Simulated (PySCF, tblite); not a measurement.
# C₂H₂ClF: changes of charge, electronic excitations, EPR parameters

Wanted: changes of charge, electronic excitations, EPR parameters for C₂H₂ClF (`C=C(F)Cl`).

Computed with tblite 0.8.0 and PySCF 2.14.0 and routines of our own; the level stands in each step. Atoms count from 0.

## (1) The starting structure

6 atoms, charge 0, multiplicity 1; geometry from: start built from the parent or by distance geometry.

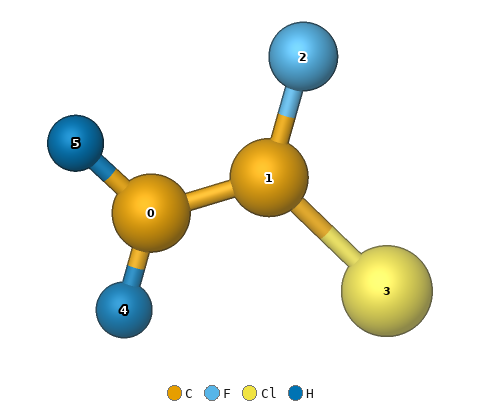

The starting geometry (carbon amber, fluorine blue, chlorine yellow, hydrogen blue).

## (2) Relaxing the molecule with GFN2-xTB

Job settings and geometry (Å):

```
{"job": {"kind": "relax", "xc": "GFN2-xTB", "basis": "xTB"}, "charge": 0, "multiplicity": 1}
C     -0.721000    -0.038600    -0.048500
C      0.563100     0.134500     0.018800
F      1.097200     1.362600     0.173600
Cl     1.622000    -1.269000    -0.035100
H     -1.149700    -1.015800    -0.133800
H     -1.405400     0.830300    -0.018200
```

Run with:

```
$ OMP_NUM_THREADS=1 python redox_run.py task.json out
```

The driver reads the jobs from task.json and runs them one after another.

Standard output:

```text
step      E/eV     max force
  0    -395.75946    2.066
  1    -395.79536    1.673
  2    -395.82713    0.618
  3    -395.85363    0.599
  4    -395.86639    0.443
  5    -395.87328    0.319
  6    -395.87685    0.200
  7    -395.87850    0.128
  8    -395.87943    0.120
  9    -395.88041    0.086
 10    -395.88111    0.077
 11    -395.88148    0.076
 12    -395.88170    0.070
 13    -395.88198    0.060
 14    -395.88228    0.062
 15    -395.88245    0.038
 16    -395.88250    0.013
 17    -395.88252    0.014
 18    -395.88253    0.011
 19    -395.88254    0.006
```

Step by step:

| step | energy from step 0 (eV) | largest force (eV/Å) |
| --- | --- | --- |
| 0 | 0.0000 | 2.0665 |
| 1 | -0.0359 | 1.6732 |
| 2 | -0.0677 | 0.6182 |
| 3 | -0.0942 | 0.5990 |
| 4 | -0.1069 | 0.4429 |
| 5 | -0.1138 | 0.3189 |
| 6 | -0.1174 | 0.2003 |
| 7 | -0.1190 | 0.1285 |
| 8 | -0.1200 | 0.1197 |
| 9 | -0.1209 | 0.0860 |
| 10 | -0.1216 | 0.0775 |
| 11 | -0.1220 | 0.0755 |
| 12 | -0.1222 | 0.0695 |
| 13 | -0.1225 | 0.0600 |
| 14 | -0.1228 | 0.0624 |
| 15 | -0.1230 | 0.0378 |
| 16 | -0.1230 | 0.0133 |
| 17 | -0.1231 | 0.0142 |
| 18 | -0.1231 | 0.0107 |
| 19 | -0.1231 | 0.0062 |

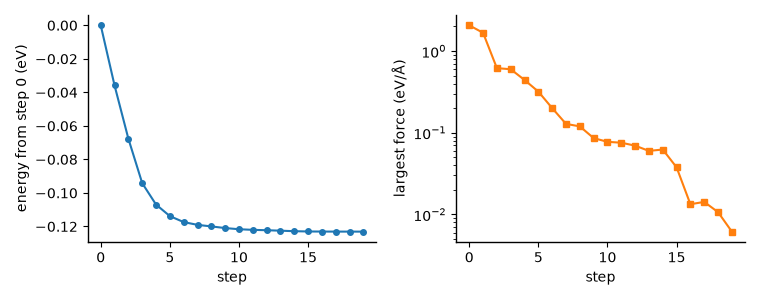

Energy and force, step by step.

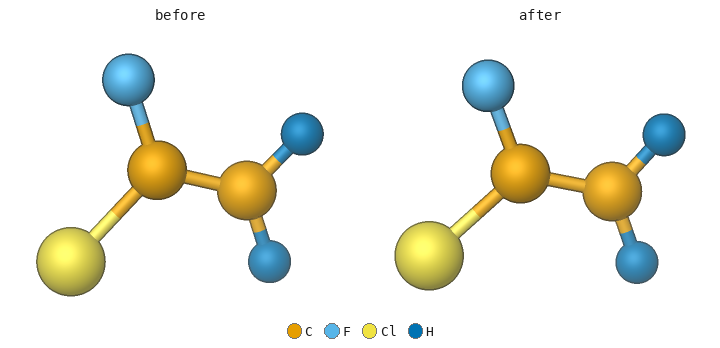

The geometry before (left) and after (right).

Distances of close pairs at the start and the end, largest changes first:

| bond | before (Å) | after (Å) | change (Å) |
| --- | --- | --- | --- |
| C1–Cl3 | 1.759 | 1.716 | -0.043 |
| C0–H5 | 1.106 | 1.075 | -0.032 |
| C0–C1 | 1.297 | 1.317 | +0.020 |
| C1–F2 | 1.348 | 1.337 | -0.011 |
| C0–H4 | 1.071 | 1.072 | +0.001 |

The final coordinates are the input of the step that follows.

## (3) Harmonic vibrations with GFN2-xTB

Job settings and geometry (Å):

```
{"job": {"kind": "ir", "xc": "GFN2-xTB", "basis": "xTB"}, "charge": 0, "multiplicity": 1}
C     -0.760365    -0.036192    -0.048204
C      0.547575     0.097669     0.027799
F      1.132836     1.293259     0.154962
Cl     1.694233    -1.178386    -0.019486
H     -1.212988    -1.002499    -0.150156
H     -1.395046     0.830130    -0.008064
```

Standard output:

```text
mode    cm-1     km/mol
  1     331.9      0.00
  2     388.5     11.95
  3     481.1      2.74
  4     653.4     13.64
  5     700.0      3.33
  6     852.4     43.91
  7     922.9     41.17
  8    1103.8    178.65
  9    1342.8      0.66
 10    1701.7    121.21
 11    3134.0      5.18
 12    3186.3      7.07
ZPE 88.517  H(298)-E 101.942  G(298)-E 17.039 kJ/mol  S 284.77 J/(mol K)
```

Which atoms move in the most intense modes:

| cm⁻¹ | km/mol | atoms |
| --- | --- | --- |
| 388 | 11.9 | F2 45 %, Cl3 31 %, C0 12 % |
| 653 | 13.6 | C1 31 %, Cl3 27 %, C0 20 %, H5 13 % |
| 852 | 43.9 | H4 42 %, H5 37 %, C0 21 % |
| 923 | 41.2 | F2 30 %, H4 29 %, C0 22 %, H5 12 % |
| 1104 | 178.7 | C1 54 %, H5 15 %, F2 14 %, C0 10 % |
| 1702 | 121.2 | C1 54 %, C0 41 % |
| 3134 | 5.2 | H5 75 %, H4 20 % |
| 3186 | 7.1 | H4 72 %, H5 18 % |

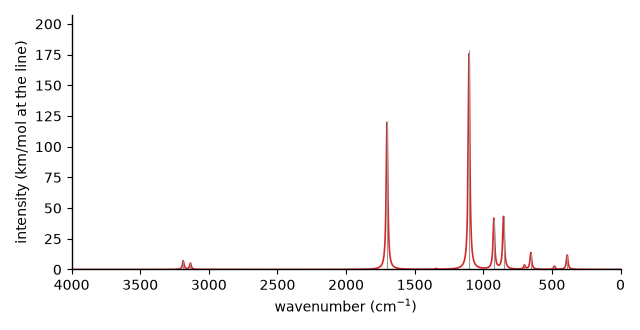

The infrared spectrum from these modes, unscaled. Lines are broadened to a width of 14 cm⁻¹ (Lorentzian).

## (4) Optimising the geometry at PBE0-D3(BJ)/def2-SVP

Settings changed since step 3:

```diff
@@ -1,2 +1,2 @@
-{"job": {"kind": "ir", "xc": "GFN2-xTB", "basis": "xTB"}, "charge": 0, "multiplicity": 1}
+{"job": {"xc": "PBE0", "basis": "def2-SVP", "d3": "d3bj", "grid": 1, "kind": "geom"}, "charge": 0, "multiplicity": 1}
 C     -0.760365    -0.036192    -0.048204
```

Standard output:

```text
step   0  E = -636.80729921  max force = 0.016495
step   1  E = -636.80801975  max force = 0.004604
step   2  E = -636.80803686  max force = 0.002920
step   3  E = -636.80807629  max force = 0.001044
step   4  E = -636.80807949  max force = 0.000523
step   5  E = -636.80808283  max force = 0.000105
optimisation converged
```

Run time: 7.1 s. Hardware: 1 thread of Arm Neoverse V1, shared host.

Relaxation path:

| step | energy from step 0 (eV) | largest force component (eV/Å) |
| --- | --- | --- |
| 0 | 0.0000 | 0.8482 |
| 1 | -0.0196 | 0.2367 |
| 2 | -0.0201 | 0.1502 |
| 3 | -0.0211 | 0.0537 |
| 4 | -0.0212 | 0.0269 |
| 5 | -0.0213 | 0.0054 |

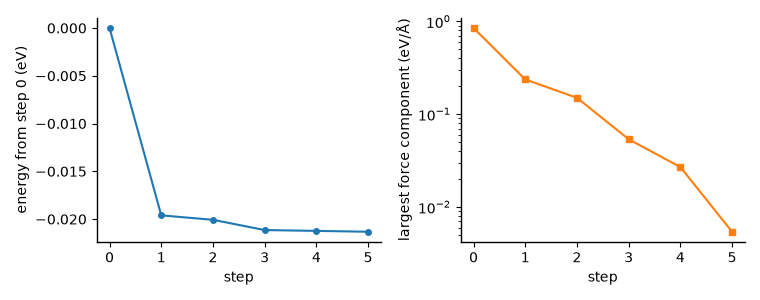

Energy and largest force along the relaxation.

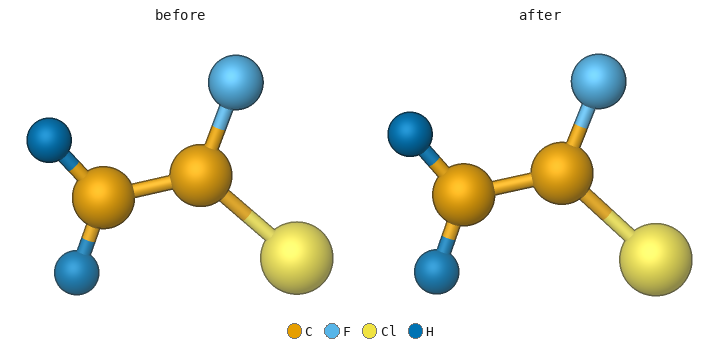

The geometry before (left) and after (right).

Close pairs (by a distance rule), those that changed most:

| bond | before (Å) | after (Å) | change (Å) |
| --- | --- | --- | --- |
| C1–F2 | 1.337 | 1.319 | -0.018 |
| C0–H4 | 1.072 | 1.088 | +0.016 |
| C0–H5 | 1.075 | 1.091 | +0.016 |
| C0–C1 | 1.317 | 1.327 | +0.010 |
| C1–Cl3 | 1.716 | 1.718 | +0.002 |

The final coordinates are the input of the step that follows.

| at the end point | value |
| --- | --- |
| point group (found at 0.08 Å tolerance) | Cs |
| rotational constants (GHz, main isotopes) | 10.715, 5.104, 3.457 |
| dipole moment (D) | 1.15 |

## (5) Harmonic vibrations (C2H2ClF): PBE0-D3(BJ)/def2-SVP

Job settings and geometry (Å):

```
{"job": {"xc": "PBE0", "basis": "def2-SVP", "d3": "d3bj", "grid": 2, "kind": "hessian"}, "charge": 0, "multiplicity": 1}
C     -0.766881    -0.021298    -0.039332
C      0.553457     0.099191     0.020307
F      1.167173     1.264819     0.082680
Cl     1.661384    -1.213496     0.026250
H     -1.231560    -1.003946    -0.089401
H     -1.382952     0.878592    -0.036897
```

Standard output:

```text
coarse grid: 6128 points
cycle   1  E = -636.6753707698  dE =  4.982e-01  |g| = 5.522e-01  |ddm| = 2.581e+00
cycle   2  E = -636.5873728985  dE =  8.800e-02  |g| = 8.501e-01  |ddm| = 1.062e+00
cycle   3  E = -636.7373669732  dE = -1.500e-01  |g| = 6.981e-02  |ddm| = 6.945e-01
cycle   4  E = -636.7383951424  dE = -1.028e-03  |g| = 3.596e-02  |ddm| = 1.102e-01
cycle   5  E = -636.7386505234  dE = -2.554e-04  |g| = 8.147e-03  |ddm| = 3.547e-02
cycle   6  E = -636.7386642966  dE = -1.377e-05  |g| = 1.611e-03  |ddm| = 8.615e-03
cycle   7  E = -636.7386649058  dE = -6.092e-07  |g| = 4.663e-04  |ddm| = 1.897e-03
final grid: 56512 points
cycle   8  E = -636.8080868170  dE = -1.127e-05  |g| = 4.846e-03  |ddm| = 1.295e-02
cycle   9  E = -636.8080833373  dE =  3.480e-06  |g| = 6.491e-03  |ddm| = 9.410e-03
cycle  10  E = -636.8080924049  dE = -9.068e-06  |g| = 6.482e-04  |ddm| = 5.673e-03
cycle  11  E = -636.8080924840  dE = -7.902e-08  |g| = 1.270e-04  |ddm| = 7.249e-04
cycle  12  E = -636.8080924870  dE = -2.995e-09  |g| = 4.982e-05  |ddm| = 1.932e-04
cycle  13  E = -636.8080924875  dE = -5.489e-10  |g| = 1.858e-05  |ddm| = 5.993e-05
cycle  14  E = -636.8080924876  dE = -9.231e-11  |g| = 2.436e-06  |ddm| = 1.997e-05
converged SCF energy = -636.8080924876

mode    cm-1
  1     378.4
  2     442.9
  3     551.9
  4     714.5
  5     723.6
  6     850.1
  7     963.2
  8    1241.1
  9    1378.8
 10    1757.6
 11    3208.6
 12    3327.9
ZPE 92.941  H(298)-E 105.827  G(298)-E 21.826 kJ/mol  S 281.74 J/(mol K)
```

Wall time 25 s (1 thread of Arm Neoverse V1, shared host); peak memory 1 GiB.

Zero-point energy 92.94 kJ/mol (xTB gave 88.52).

## (6) Single point (C2H2ClF): wB97X-D3(BJ)/ma-def2-TZVP

Geometry: PBE0-D3(BJ)/def2-SVP.

Job settings and geometry (Å):

```
{"job": {"kind": "sp", "xc": "wB97X", "basis": "ma-def2-TZVP", "d3": "d3bj", "grid": 2}, "charge": 0, "multiplicity": 1}
C     -0.766881    -0.021298    -0.039332
C      0.553457     0.099191     0.020307
F      1.167173     1.264819     0.082680
Cl     1.661384    -1.213496     0.026250
H     -1.231560    -1.003946    -0.089401
H     -1.382952     0.878592    -0.036897
```

Standard output:

```text
coarse grid: 6128 points
cycle   1  E = -637.4833250024  dE =  6.157e-01  |g| = 6.206e-01  |ddm| = 1.807e+00
cycle   2  E = -637.4806693185  dE =  2.656e-03  |g| = 7.020e-01  |ddm| = 6.855e-01
cycle   3  E = -637.5649421527  dE = -8.427e-02  |g| = 3.256e-02  |ddm| = 3.296e-01
cycle   4  E = -637.5653139909  dE = -3.718e-04  |g| = 1.745e-02  |ddm| = 5.146e-02
cycle   5  E = -637.5653839266  dE = -6.994e-05  |g| = 8.412e-03  |ddm| = 1.941e-02
cycle   6  E = -637.5654012917  dE = -1.737e-05  |g| = 1.482e-03  |ddm| = 9.953e-03
cycle   7  E = -637.5654026773  dE = -1.386e-06  |g| = 9.613e-04  |ddm| = 3.730e-03
final grid: 56512 points
cycle   8  E = -637.5595434898  dE = -3.546e-05  |g| = 6.512e-03  |ddm| = 3.054e-02
cycle   9  E = -637.5595441951  dE = -7.053e-07  |g| = 5.293e-03  |ddm| = 4.974e-03
cycle  10  E = -637.5595474827  dE = -3.288e-06  |g| = 9.620e-04  |ddm| = 2.422e-03
cycle  11  E = -637.5595476045  dE = -1.218e-07  |g| = 7.636e-05  |ddm| = 4.936e-04
cycle  12  E = -637.5595476063  dE = -1.840e-09  |g| = 2.125e-05  |ddm| = 1.221e-04
converged SCF energy = -637.5595476063
```

Wall time 3.3 s (1 thread of Arm Neoverse V1, shared host); peak memory 0.58 GiB.

## (7) Single point (C₂H₂ClF+ (doublet)): wB97X-D3(BJ)/ma-def2-TZVP

Geometry: PBE0-D3(BJ)/def2-SVP, that of another charge or spin state.

Job settings and geometry (Å):

```
{"job": {"kind": "sp", "xc": "wB97X", "basis": "ma-def2-TZVP", "d3": "d3bj", "grid": 2}, "charge": 1, "multiplicity": 2}
C     -0.766881    -0.021298    -0.039332
C      0.553457     0.099191     0.020307
F      1.167173     1.264819     0.082680
Cl     1.661384    -1.213496     0.026250
H     -1.231560    -1.003946    -0.089401
H     -1.382952     0.878592    -0.036897
```

Standard output:

```text
final grid: 56512 points
cycle   1  E = -637.1719753315  dE = -2.450e-02  |g| = 1.747e-01  |ddm| = 3.258e-01
cycle   2  E = -637.1752917711  dE = -3.316e-03  |g| = 1.575e-01  |ddm| = 2.021e-01
cycle   3  E = -637.1863798173  dE = -1.109e-02  |g| = 2.415e-02  |ddm| = 9.984e-02
cycle   4  E = -637.1866081683  dE = -2.284e-04  |g| = 6.852e-03  |ddm| = 1.435e-02
cycle   5  E = -637.1866765144  dE = -6.835e-05  |g| = 4.845e-03  |ddm| = 8.841e-03
cycle   6  E = -637.1867097904  dE = -3.328e-05  |g| = 1.672e-03  |ddm| = 6.734e-03
cycle   7  E = -637.1867213259  dE = -1.154e-05  |g| = 1.046e-03  |ddm| = 4.876e-03
cycle   8  E = -637.1867242087  dE = -2.883e-06  |g| = 4.478e-04  |ddm| = 2.523e-03
cycle   9  E = -637.1867251127  dE = -9.040e-07  |g| = 2.291e-04  |ddm| = 1.664e-03
cycle  10  E = -637.1867253059  dE = -1.933e-07  |g| = 1.050e-04  |ddm| = 7.499e-04
cycle  11  E = -637.1867253558  dE = -4.990e-08  |g| = 3.367e-05  |ddm| = 5.199e-04
cycle  12  E = -637.1867253571  dE = -1.248e-09  |g| = 2.705e-05  |ddm| = 6.882e-05
converged SCF energy = -637.1867253571
```

Wall time 7.4 s (1 thread of Arm Neoverse V1, shared host); peak memory 0.59 GiB.

## (8) Optimising the geometry with GFN2-xTB

This step treats C₂H₂ClF+ (doublet), labelled `[CH2]C(F)=[Cl+]` (the label fixes atoms and charge, not where charge and spin sit).

Job settings and geometry (Å):

```
{"job": {"kind": "relax", "xc": "GFN2-xTB", "basis": "xTB"}, "charge": 1, "multiplicity": 2}
C     -0.750600    -0.027400    -0.044600
C      0.542700     0.107800    -0.002700
F      1.184600     1.257200     0.085900
Cl     1.658900    -1.198900     0.005600
H     -1.234800    -1.007800    -0.078100
H     -1.394000     0.876900    -0.045700
```

Standard output:

```text
step      E/eV     max force
  0    -380.63657    4.240
  1    -380.72709    2.246
  2    -380.77901    0.589
  3    -380.78364    0.212
  4    -380.78588    0.177
  5    -380.78792    0.098
  6    -380.78821    0.046
  7    -380.78836    0.050
  8    -380.78849    0.047
  9    -380.78869    0.054
 10    -380.78883    0.041
 11    -380.78892    0.024
 12    -380.78897    0.025
 13    -380.78901    0.028
 14    -380.78905    0.027
 15    -380.78908    0.016
 16    -380.78909    0.007
```

Relaxation path:

| step | energy from step 0 (eV) | largest force (eV/Å) |
| --- | --- | --- |
| 0 | 0.0000 | 4.2403 |
| 1 | -0.0905 | 2.2463 |
| 2 | -0.1424 | 0.5886 |
| 3 | -0.1471 | 0.2121 |
| 4 | -0.1493 | 0.1770 |
| 5 | -0.1513 | 0.0984 |
| 6 | -0.1516 | 0.0463 |
| 7 | -0.1518 | 0.0502 |
| 8 | -0.1519 | 0.0469 |
| 9 | -0.1521 | 0.0538 |
| 10 | -0.1523 | 0.0412 |
| 11 | -0.1524 | 0.0241 |
| 12 | -0.1524 | 0.0245 |
| 13 | -0.1524 | 0.0278 |
| 14 | -0.1525 | 0.0273 |
| 15 | -0.1525 | 0.0157 |
| 16 | -0.1525 | 0.0073 |

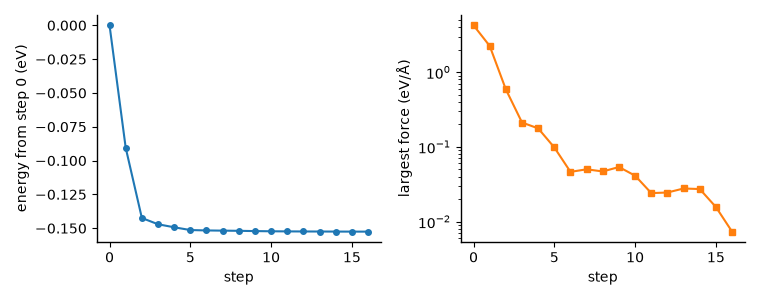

Energy and force, step by step.

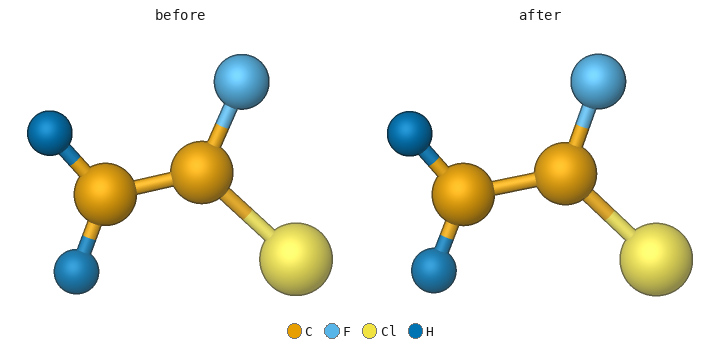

The geometry before (left) and after (right).

Close pairs (by a distance rule), those that changed most:

| bond | before (Å) | after (Å) | change (Å) |
| --- | --- | --- | --- |
| C0–C1 | 1.301 | 1.372 | +0.071 |
| C1–Cl3 | 1.719 | 1.680 | -0.039 |
| C0–H5 | 1.110 | 1.088 | -0.022 |
| C1–F2 | 1.319 | 1.300 | -0.019 |
| C0–H4 | 1.094 | 1.083 | -0.011 |

The end geometry stands in the next job.

## (9) Vibrational analysis with GFN2-xTB

Job settings and geometry (Å):

```
{"job": {"kind": "ir", "xc": "GFN2-xTB", "basis": "xTB"}, "charge": 1, "multiplicity": 2}
C     -0.768384    -0.024089    -0.042318
C      0.597390     0.089585     0.013077
F      1.151344     1.264393     0.073077
Cl     1.670773    -1.202194     0.006026
H     -1.256222    -0.989708    -0.088328
H     -1.388035     0.869856    -0.041077
```

Standard output:

```text
mode    cm-1     km/mol
  1     335.9      3.48
  2     378.9      1.05
  3     409.8     12.20
  4     506.4      0.00
  5     662.3      6.77
  6     891.4     51.11
  7     915.8     21.78
  8    1131.1    106.02
  9    1273.2     46.00
 10    1440.5     91.20
 11    3006.0    137.10
 12    3067.5     71.54
ZPE 83.850  H(298)-E 97.713  G(298)-E 10.433 kJ/mol  S 292.74 J/(mol K)
```

Which atoms move in the most intense modes:

| cm⁻¹ | km/mol | atoms |
| --- | --- | --- |
| 410 | 12.2 | F2 50 %, Cl3 29 %, C0 10 % |
| 891 | 51.1 | H4 36 %, H5 36 %, C0 25 % |
| 916 | 21.8 | H4 37 %, C0 26 %, F2 19 %, H5 18 % |
| 1131 | 106.0 | C1 53 %, F2 20 %, H5 15 %, C0 12 % |
| 1273 | 46.0 | H4 44 %, H5 37 %, C1 13 % |
| 1440 | 91.2 | C1 53 %, C0 35 % |
| 3006 | 137.1 | H5 82 %, H4 12 % |
| 3068 | 71.5 | H4 80 %, H5 10 % |

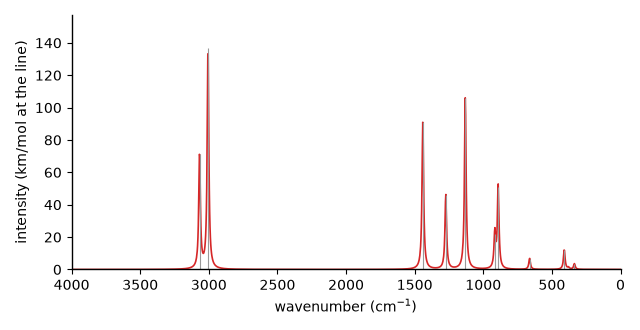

The infrared spectrum from these modes, unscaled. Lines are broadened to a width of 14 cm⁻¹ (Lorentzian).

## (10) Optimising the geometry at PBE0-D3(BJ)/def2-SVP

This step treats C2H2ClF+ (doublet), labelled `[CH2]C(F)=[Cl+]` (the label fixes atoms and charge, not where charge and spin sit).

Settings changed since step 9:

```diff
@@ -1,2 +1,2 @@
-{"job": {"kind": "ir", "xc": "GFN2-xTB", "basis": "xTB"}, "charge": 1, "multiplicity": 2}
+{"job": {"xc": "PBE0", "basis": "def2-SVP", "d3": "d3bj", "grid": 1, "kind": "geom"}, "charge": 1, "multiplicity": 2}
 C     -0.768384    -0.024089    -0.042318
```

Standard output:

```text
step   0  E = -636.44899266  max force = 0.058452
step   1  E = -636.44661828  max force = 0.042080
step   2  E = -636.45026033  max force = 0.022011
step   3  E = -636.45169732  max force = 0.011105
step   4  E = -636.45186508  max force = 0.003987
step   5  E = -636.45191875  max force = 0.000742
step   6  E = -636.45192080  max force = 0.000179
optimisation converged
```

Run time: 13 s. Hardware: 1 thread of Arm Neoverse V1, shared host.

Step by step: (the energy doesn't fall at every step)

| step | energy from step 0 (eV) | largest force component (eV/Å) |
| --- | --- | --- |
| 0 | 0.0000 | 3.0057 |
| 1 | 0.0646 | 2.1638 |
| 2 | -0.0345 | 1.1319 |
| 3 | -0.0736 | 0.5710 |
| 4 | -0.0782 | 0.2050 |
| 5 | -0.0796 | 0.0382 |
| 6 | -0.0797 | 0.0092 |

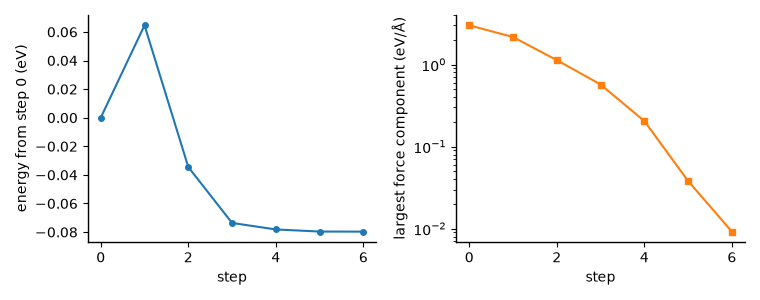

Energy and largest force along the relaxation.

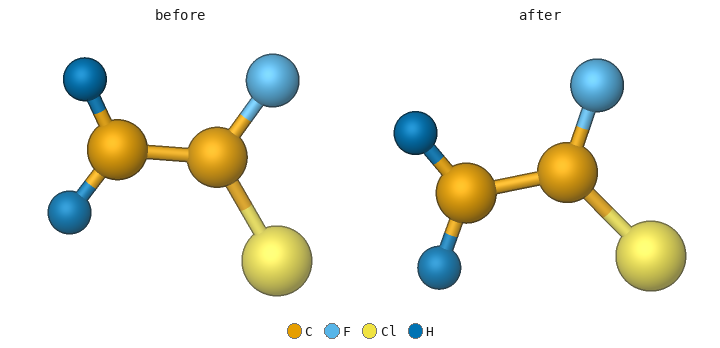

Before and after, at one scale.

Close pairs (by a distance rule), those that changed most:

| bond | before (Å) | after (Å) | change (Å) |
| --- | --- | --- | --- |
| C0–C1 | 1.372 | 1.410 | +0.038 |
| C1–Cl3 | 1.680 | 1.645 | -0.035 |
| C1–F2 | 1.300 | 1.271 | -0.029 |
| C0–H4 | 1.083 | 1.094 | +0.011 |
| C0–H5 | 1.088 | 1.096 | +0.009 |

The end geometry stands in the next job.

| at the end point | value |
| --- | --- |
| point group (found at 0.08 Å tolerance) | Cs |
| rotational constants (GHz, main isotopes) | 10.872, 5.226, 3.530 |
| ⟨S²⟩ | 0.754 |

[end of part 1 of 2]
